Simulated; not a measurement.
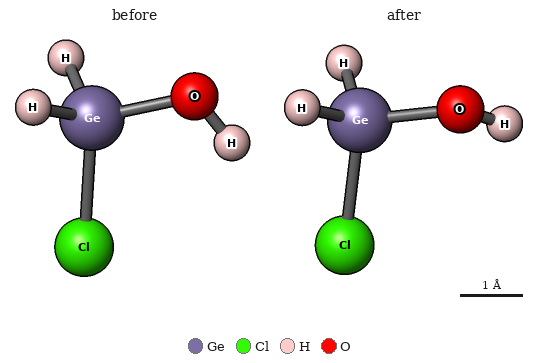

The structure of GeH₃OCl before (left) and after (right) a relaxation, at one scale.

Style: ball-and-stick. Shown at a tilt.

The run prepares the start of a later molecular dynamics calculation, from a guessed geometry.

All numbers below come from RHF/def2-SVP. Settings: no spin polarisation; force threshold 0.02 eV/Å; at most 40 steps.

Question: What changed between the two?

Answer: The atom that moves furthest after the best rigid fit is an H atom (0.34 Å). Largest moves by element: H 0.34 Å, O 0.26 Å, Cl 0.14 Å, Ge 0.05 Å. Near-neighbour distances that change, for instance: H–O 1.010 → 0.945 Å, Cl–Ge 2.220 → 2.167 Å, Ge–H 1.550 → 1.517 Å, Ge–O 1.769 → 1.749 Å. Among the angles between lasting bonds that change: Ge–O–H 109.5° → 118.1°, H–Ge–H 109.5° → 114.9°, Cl–Ge–H 109.5° → 106.4°. Among other motions, groups turn about Ge–O by about 45°. Over 13 accepted moves (17 points after the start) the energy falls by 20.1 kJ/mol. The largest force component goes from 3.1 to 0.011 eV/Å. The line search rejected the trial steps at points 6, 7, 13, 15 of the run, counted from 0. The forces were under the threshold at step 14 (counted from 0), but the run went on from there. Cost: 27 s on 1 thread of Arm Neoverse V1 (shared host), peak memory 0.15 GiB.

Limits of the set-up: Hartree-Fock leaves out electron correlation.
